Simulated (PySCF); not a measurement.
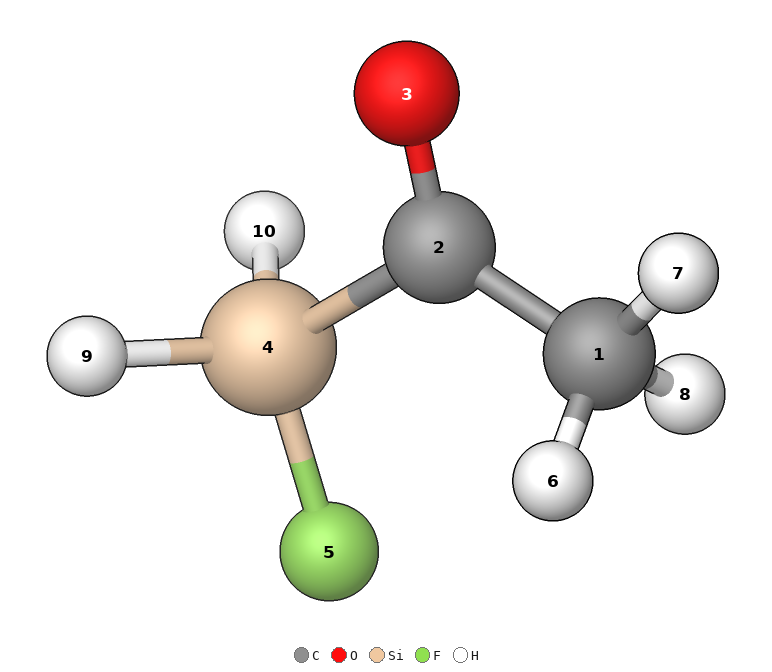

The geometry was computed by an optimisation with PBE0-D3(BJ)/def2-SVP. No frequency run is at hand to confirm it as a minimum.

List the bonds and their lengths.

```
   bond  length (Å)   order
  C1–C2       1.500  single
  C1–H6       1.103  single
  C1–H7       1.099  single
  C1–H8       1.103  single
  C2–O3       1.212  double
 C2–Si4       1.923  single
 Si4–F5       1.630  single
 Si4–H9       1.488  single
Si4–H10       1.487  single
```

Timing: the PBE0-D3(BJ)/def2-SVP geometry optimisation behind this (10 atoms in its input) needed 17 s (wall time) on one thread of Arm Neoverse V2, with a peak memory of 0.4 GiB. The host was shared with other jobs.
